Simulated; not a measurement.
**BAs (zincblende type): how the settings move a single-point run**

Aim: see which settings change the result for BAs (zincblende type), by how much, and at what cost.

Computed with an electronic-structure code (reference: DFT, r2SCAN, all-electron LAPW, scalar-relativistic, unless a step's input says otherwise).

1 further run of the same task is left out (it didn't finish).

### 1 The system as given

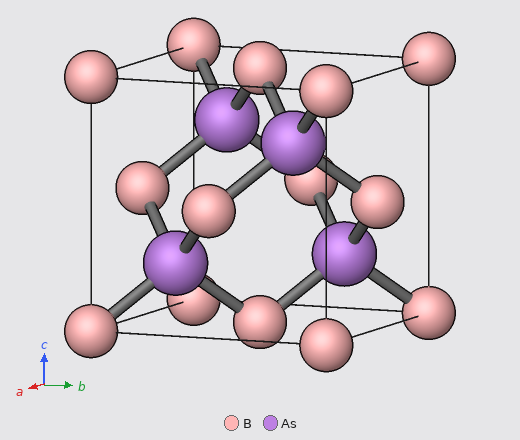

The starting structure, seen slightly off an axis (boron pink, arsenic purple). Atoms on the faces are drawn again on the opposite ones. The cell drawn here is the conventional one.

Structure file:

```
CELL_PARAMETERS angstrom
0.00000 2.07192 2.07192
2.07192 0.00000 2.07192
2.07192 2.07192 0.00000
ATOMIC_POSITIONS crystal
B 0.00000 0.00000 0.00000
As 0.25000 0.25000 0.25000
```

### 2 The reference run

input.yaml reads:

```yaml
crystal:
  lattice:
    - [0.0, 2.0719200226, 2.0719200226]
    - [2.0719200226, 0.0, 2.0719200226]
    - [2.0719200226, 2.0719200226, 0.0]
  atoms:
    - { symbol: B, position: [0.0, 0.0, 0.0] }
    - { symbol: As, position: [0.25, 0.25, 0.25] }
kpoints:
  mp_grid: { grid: [15, 15, 15] }
scf:
  occupations: { method: fermi_dirac, width: 0.1 }
hamiltonian:
  xc: r2scan
  pseudopotentials: { kind: all_electron, lapw: { basis_error: 0.001 } }
output:
  forces: true
  stress: true
  eigenvalues: true
  populations: true
```

Run with:

```console
$ dft run input.yaml --threads 1 --pin off --max-ram 2048MiB --backend cpu --events-out ev --progress --plain --runs-dir out
```

The main lines of its log:

```text
[...]
Basis set: ecut = 444.2960988437333 eV, 339 PW (Γ), exchange–correlation at level 3
[...]
k-points: 120 of 3375 (time reversal used)
[...]
SCF iter   1: F=—  HF=-62209.702917 eV  |F-HF|=—  |Δ(HF+E_count)|=         —  Δρ=1.38e-1  dr2=3.72e0  dr2_τ=3.53e-1  ethr=1.33e-2  ⟨swp⟩=2.0  Hψ=14091  notcnv=0
preconditioner: auto → none  [insulator: Δε(μ)=1.957 eV  Ē_g=32.596 eV  σ=0.100 eV  W_gap=1.00  n_scr=8 (ndim 8)  ℏωp=37.4 eV  f_vac=0.000  D(μ)=0.00/eV (n_scr^D=0)  ε∞_Penn≈2.3]
[...]
SCF iter   2: F=—  HF=-62208.597363 eV  |F-HF|=—  |Δ(HF+E_count)|=    1.11e0  Δρ=3.45e-2  dr2=1.94e-1  dr2_τ=4.37e-1  ethr=6.92e-4  ⟨swp⟩=2.0  Hψ=11113  notcnv=0
[...]
SCF iter   6: F=—  HF=-62208.628137 eV  |F-HF|=—  |Δ(HF+E_count)|=   5.02e-5  Δρ=2.70e-5  dr2=9.16e-8  dr2_τ=6.45e-7  ethr=6.29e-8  ⟨swp⟩=3.0  Hψ=6122  notcnv=0
SCF iter   7: F=-62208.628138 eV  HF=-62208.628138 eV  |F-HF|=4.21e-9  |Δ(HF+E_count)|=   7.53e-8  Δρ=4.60e-6  dr2=1.56e-9  dr2_τ=3.29e-9  ethr=3.27e-10  ⟨swp⟩=3.0  Hψ=6122  notcnv=0
[...]
SCF converged after 7 iterations
Free energy (F): -62208.628138 eV
[...]
E sigma→0 (E₀):  -62208.628088 eV
[...]
Fermi energy:    20.618272 eV
[...]
  P = ⅓ Tr σ = 140.9758 GPa (1409.758 kbar)
[...]
```

It took 32 s on 1 thread of Arm Neoverse V2, shared host; peak memory 0.42 GiB.

### 3 Changed: mp_grid.grid [12, 12, 12], dispersion d3bj

input.yaml: that of step 2 with these lines changed.

```diff
@@ -9,3 +9,3 @@
 kpoints:
-  mp_grid: { grid: [15, 15, 15] }
+  mp_grid: { grid: [12, 12, 12] }
 scf:
@@ -15,2 +15,3 @@
   pseudopotentials: { kind: all_electron, lapw: { basis_error: 0.001 } }
+  dispersion: d3bj
 output:
```

Run with:

```console
$ dft run input.yaml --threads 1 --pin off --max-ram 2048MiB --backend cpu --events-out ev --progress --plain --runs-dir out
```

The log of the run, cut to the lines that bear on the results:

```text
Warning: the engine holds no damping parameters fitted to this dispersion correction and functional, so the run takes those fitted to r2scan beside the three-body term, which d3bj leaves out (hamiltonian.dispersion, under Limitations)
B: projections on atomic orbitals take those of the free atom 1s2 2s2 2p1, of charge +0.00 (hamiltonian.pseudopotentials.projection_atoms)
As: projections on atomic orbitals take those of the free atom 1s2 2s2 2p6 3s2 3p6 3d10 4s2 4p3, of charge +0.00 (hamiltonian.pseudopotentials.projection_atoms)
LAPW: plane waves up to 10.799 Å⁻¹, error target 1.0e-3 eV per atom; small_component_spin mean_spin; B in spheres of 0.733 Å, 5 of its electrons in bands, Dirac shells []; As in spheres of 1.062 Å, 23 of its electrons in bands, Dirac shells []
[...]
Pseudopotentials: kind: all_electron
Pseudopotential: B, LAPW, valence charge 5, Koelling and Harmon's equation, gaussian nucleus
Pseudopotential: As, LAPW, valence charge 23, Koelling and Harmon's equation, gaussian nucleus
Functional definition: r2SCAN
[...]
Crystal: 2 atoms, lattice volume = 17.789 Å³
Basis set: ecut = 444.2960988437333 eV, 339 PW (Γ), exchange–correlation at level 3
Bands: 18, of which v1, the nominal top of the filled ones, is band 14 counted from 1 (13 counted from 0)
Symmetry: 24 space group operations
Space group: F-43m (ITA 216), of the structure as read, at distance tolerance 2.6e-5 Å
k-points: 72 of 1728 (time reversal used)
[...]
SCF iter   1: F=—  HF=-62210.177070 eV  |F-HF|=—  |Δ(HF+E_count)|=         —  Δρ=1.38e-1  dr2=3.72e0  dr2_τ=3.53e-1  ethr=1.33e-2  ⟨swp⟩=2.0  Hψ=8451  notcnv=0
[...]
the basis was enlarged: its passes take 1.1 MiB over the memory plan, 1 of 1 planned eigensolver slots
[...]
SCF iter   7: F=-62209.102258 eV  HF=-62209.102258 eV  |F-HF|=4.30e-9  |Δ(HF+E_count)|=   7.65e-8  Δρ=4.61e-6  dr2=1.56e-9  dr2_τ=3.30e-9  ethr=3.23e-10  ⟨swp⟩=3.0  Hψ=3675  notcnv=0
[...]
SCF converged after 7 iterations
Free energy (F): -62209.102258 eV
[...]
E sigma→0 (E₀):  -62209.102199 eV
Entropy (-TS):   -0.000119 eV (-0.059 meV/atom)
Fermi energy:    20.611298 eV
[...]
--- Forces (eV/Å), atoms counted from 1 ---
  atom   1  B      0.00000000    -0.00000000     0.00000000
  atom   2  As    -0.00000000    -0.00000000    -0.00000000
[...]
--- Stress (GPa, compression-positive) ---
      136.635174       0.000000      -0.000000
        0.000000     136.635174       0.000000
       -0.000000       0.000000     136.635174
  P = ⅓ Tr σ = 136.6352 GPa (1366.352 kbar)
--- Band table (eV; the first three rows and the last of 72) ---
  k-point 0: bands = ["-171.4366", "-155.5742", "-112.9611", "-112.9611", "-112.9611", "-17.5074", "-17.5074", "-17.5074", "-17.4025", "-17.4025", "-0.7483", "20.2156", "20.2156", "20.2156", "24.4232", "24.4232", "24.4232", "30.9116"]
[...]
--- Löwdin populations: 2 sites ---
  site symbol       q [e]
     0      B      5.9259
     1     As     32.0283
  spilling = 0.001207 (of n_electrons = 38.000000)
```

It took 20 s on 1 thread of Arm Neoverse V2, shared host; peak memory 0.36 GiB.

The energy moves by -237.1 meV/atom, nearly all of it the dispersion term itself (-237.1 meV/atom); that offset belongs to the model and is no gain or loss of stability; the pressure goes from 141.0 to 136.6 GPa. The damping parameters are borrowed, as the log notes.

### 4 Side by side

```csv
run,ending,energy change,pressure (GPa),gap (eV),force (eV/Å),cycles,time
reference,converged,0,141.0,0.89,0.00,7,32 s
"1: mp_grid.grid [12, 12, 12], dispersion d3bj",converged,-237.1 meV/atom (offset of the dispersion model),136.6,0.87,0.00,7,20 s
```

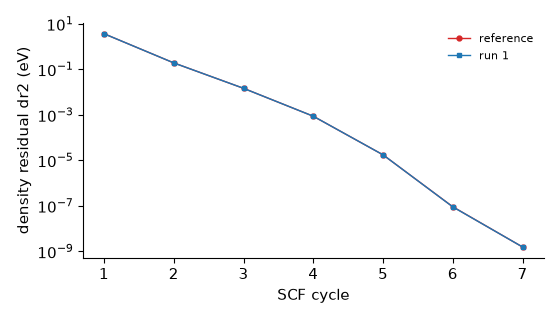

Residual by cycle in the longest SCF loop of each run; runs are numbered as in the table.

**Reading.** The energy moves by -237.1 meV/atom, nearly all of it the dispersion term itself (-237.1 meV/atom); that offset belongs to the model and is no gain or loss of stability; the pressure goes from 141.0 to 136.6 GPa. The damping parameters are borrowed, as the log notes. The structure is not at rest: the sound run finds 141 GPa, so these are no properties of the relaxed crystal. 
